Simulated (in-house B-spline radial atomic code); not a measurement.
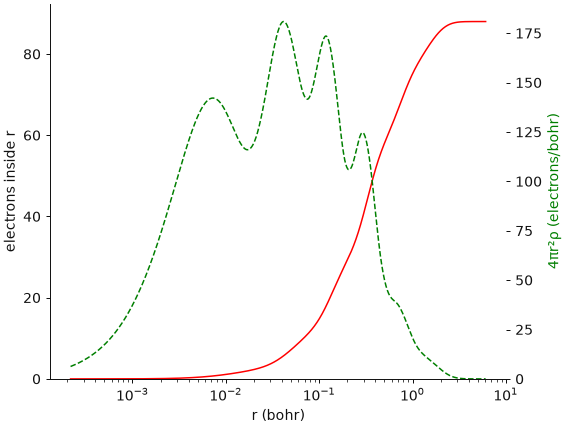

System: the U⁴⁺ ion, configuration [Rn] 5f2 (high spin). Level of theory: scalar-relativistic (spin-free one-electron X2C) exchange-only LDA (Slater), spin-polarised, spherical fractional occupations, Fermi nucleus, basis-set limit. Computed with an in-house B-spline radial code. Radial functions and radii carry no picture-change correction.

The plot shows the number of electrons inside radius r (solid) and the radial density 4πr²ρ (dashed).

### What does the plot show?

The count levels off at 88 electrons. Half of them lie within 0.326 bohr, 90 % within 1.25 bohr and 99 % within 2.39 bohr. The radial density has minima at 0.017, 0.075 and 0.21 bohr, where the count stands at 2.0, 11.0 and 30.2; these part the shells that the density resolves.

Time and hardware: the calculation behind this took 0.24 s (wall time) on one thread (processor not recorded).
